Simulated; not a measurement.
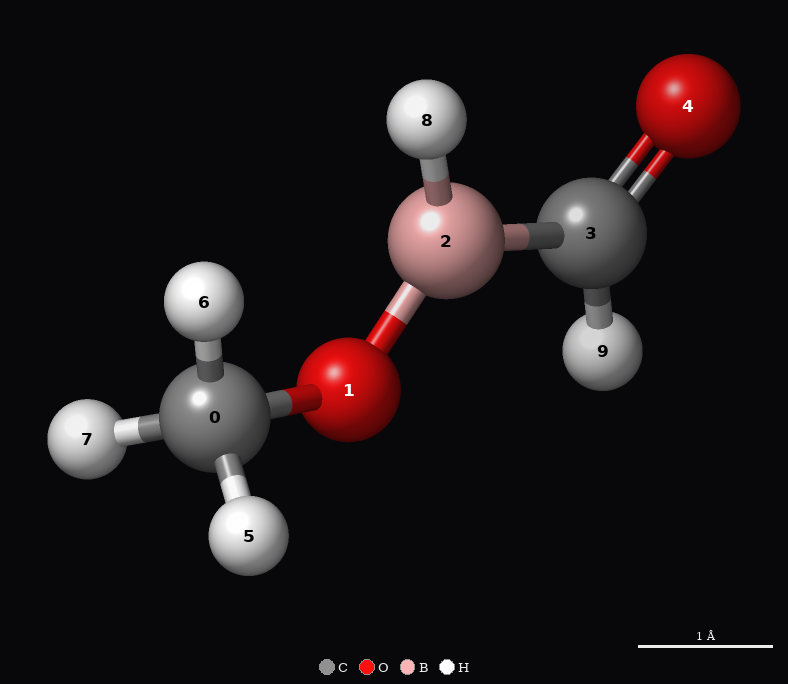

Starting geometry of the run. Atoms are numbered from 0, in the order of the input.

Input file:

```yaml
crystal:
  periodic: [false, false, false]
  atoms:
    - {symbol: C, position_ang: [-0.887580, 0.490610, 1.419360]}
    - {symbol: O, position_ang: [-0.518408, 0.354769, 0.059461]}
    - {symbol: B, position_ang: [0.547421, -0.349047, -0.332978]}
    - {symbol: C, position_ang: [0.812208, -0.393974, -1.909259]}
    - {symbol: O, position_ang: [1.741152, -0.995153, -2.396717]}
    - {symbol: H, position_ang: [-1.896249, 0.094945, 1.548009]}
    - {symbol: H, position_ang: [-0.194641, -0.045510, 2.072256]}
    - {symbol: H, position_ang: [-0.889922, 1.551194, 1.675608]}
    - {symbol: H, position_ang: [1.262900, -0.913255, 0.446581]}
    - {symbol: H, position_ang: [0.106319, 0.154218, -2.579420]}
basis:
  gaussian: {orbitals: def2-SVP}
hamiltonian: {xc: {name: PBE}}
md: {timestep: 1 fs, n_steps: 30, ensemble: nvt_nose_hoover, temperature: 700, initial_velocities: maxwell_boltzmann, seed: 137}
```

It was started with:

```sh
dft run in.yaml --threads 2 --pin off --events-out ev --progress --plain --max-ram 4352MiB
```

What the program printed (its end):

```
mean field -6911.87463831 eV, -254.0067079208 hartree, gradient 2.6e-5 eV, S^2 0.000000; 1 other end points of the search recorded, 0 dependent functions left out
the calculation of the forces begins
reference -6911.87467046 eV, -254.0067091027 hartree; 19, 19 occupied and 76, 76 virtual orbitals, 1046 factors
md step    30: t =    30.00 fs  T =   253.5 K  F+E_penalty+E_count = -6911.87463831 eV  E_kin = 0.262090 eV  conserved = -6911.62580831 eV  (29 SCF iters)
Total energy: -6911.87467046 eV, -254.0067091027 hartree
Atom 0 at    -0.769073     0.491859     1.506777 Å, force    -0.127463    -1.637266    -0.408625 eV/Å
Atom 1 at    -0.604473     0.410296     0.072952 Å, force    -1.064173     1.161229     0.500608 eV/Å
Atom 2 at     0.324692    -0.361521    -0.412918 Å, force     2.631550    -1.502795    -1.483135 eV/Å
Atom 3 at     0.761375    -0.497006    -2.030687 Å, force     0.580582    -1.132671    -0.034775 eV/Å
Atom 4 at     1.906798    -0.917193    -2.313936 Å, force    -2.056896     1.029509     0.494872 eV/Å
Atom 5 at    -1.918398     0.479993     1.611809 Å, force     1.516499    -0.006059     0.734813 eV/Å
Atom 6 at    -0.129132    -0.384202     1.968582 Å, force    -1.557096     1.064412    -0.368388 eV/Å
Atom 7 at    -0.253754     1.395147     1.848540 Å, force    -0.343345     0.663289     0.224084 eV/Å
Atom 8 at     1.051494    -1.033252     0.354842 Å, force    -0.340938     0.174339    -0.332064 eV/Å
Atom 9 at    -0.042707    -0.388205    -2.886214 Å, force     0.761279     0.186014     0.672611 eV/Å
Dipole moment:    -0.516761     0.240417     0.568476 e Å
```

The run converged.

The run behind this (10 atoms in its input) took 43 s (wall time) on 2 threads of Arm Neoverse V1. The host was shared, and the program was a development build.
